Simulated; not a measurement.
# 1T-PtTe2 bilayer, AA: dipole of the cell against applied field, fitted and tested on a withheld row

System: 1T-PtTe2 bilayer, AA, 4 Te and 2 Pt in the cell. Cell as run: a = 4.009, b = 4.009, c = 25.975 Å, angles 90.0, 90.0, 120.0°, 6 atoms. From the study “1T-PtTe2 bilayer (AA) in a perpendicular field”.

Method: plane-wave DFT, PBE-D3(BJ), built-in PAW; response to a field along the normal, atoms held. The program's warnings: xc potential rough in thin density. There is no gap over 0.03 eV, with or without the field. The main runs have no spin polarisation; a magnetic state could lie lower and would change these results. Spin-orbit coupling is left out, which matters for the bands of elements this heavy.

Results; the value marked ? is withheld:

```
applied field (V/Å)  dipole of the cell (e·Å)
               -0.1                   -0.0820
                  0                    0.0000
                0.1                    0.0820
                0.2                         ?
                0.3                    0.2460
```

**Question.** What dipole of the cell should the row at applied field = 0.2 V/Å hold? Fit a suitable law to the other rows.

**Law.** In a weak field the induced dipole is proportional to the field, so the points should lie on a straight line whose intercept is the permanent dipole. In symbols, p = c0 + c1 F, with dipole of the cell in e·Å.

**Fit.** Least squares on 4 rows: the means are 0.075 for F and 0.0615 for the value; the sums about the means are Sxx = 0.0875 and Sxy = 0.07175. So c1 = Sxy/Sxx = 0.82 and c0 = 0.0615 − c1 × 0.075 = 0.

```
applied field (V/Å)  computed       fit  computed − fit
               -0.1   -0.0820  -0.08200         0.00000
                  0    0.0000   0.00000         0.00000
                0.1    0.0820   0.08200         0.00000
                0.3    0.2460   0.24600         0.00000
```

The slope, 0.82 e Å²/V, is the response of the cell; times 14.40 eV Å it is a polarisability volume α of 11.8 Å³. Over the cell's area of 13.92 Å², 4πα/A = 10.7 Å, which in a slab model is d (1 − 1/ε).

**Prediction.** At applied field = 0.2 V/Å the law predicts 0.16400 e·Å. The computed value is 0.1640 e·Å, within one unit of its last digit of the prediction. The row lies between fitted rows, so this is an interpolation. The miss is of the size of the rounding of the printed values.

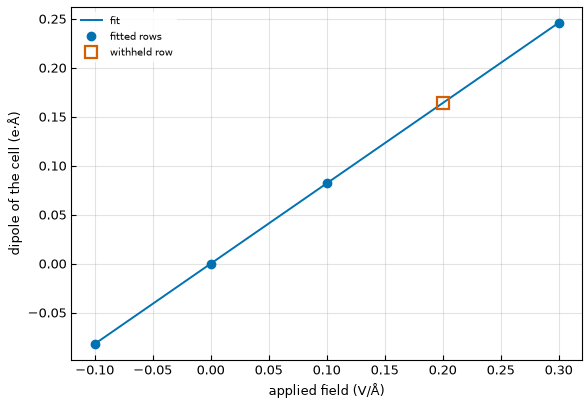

The rows, the fitted law and the withheld row.

Wall times in the study that this comes from, which may hold more runs than are used here (PBE-D3(BJ), Te2Pt, 6 atoms, k-mesh 12×12×1, cutoff 420 eV), all on 4 threads of Intel Xeon at 2.70GHz, shared host:

| run | runs | wall time |
| --- | --- | --- |
| SCF, bands and DOS | 1 | 31 s |
| SCF and bands | 4 | 29 to 38 s each |

[Logs are printed without paths, hosts, clocks, repeated set-up lines and the standing remarks that a program may print on its own settings, such as how far it seeks lower states.]

[Hosts, paths, dates, database ids (printed as entryN), source tags and the programs' standing remarks are cut or masked in the printed files.]

[Maps of the electrostatic potential energy from the program leave out the sawtooth potential of an applied field or a dipole correction, so their vacuum need not be flat; planar profiles and work functions include it.]
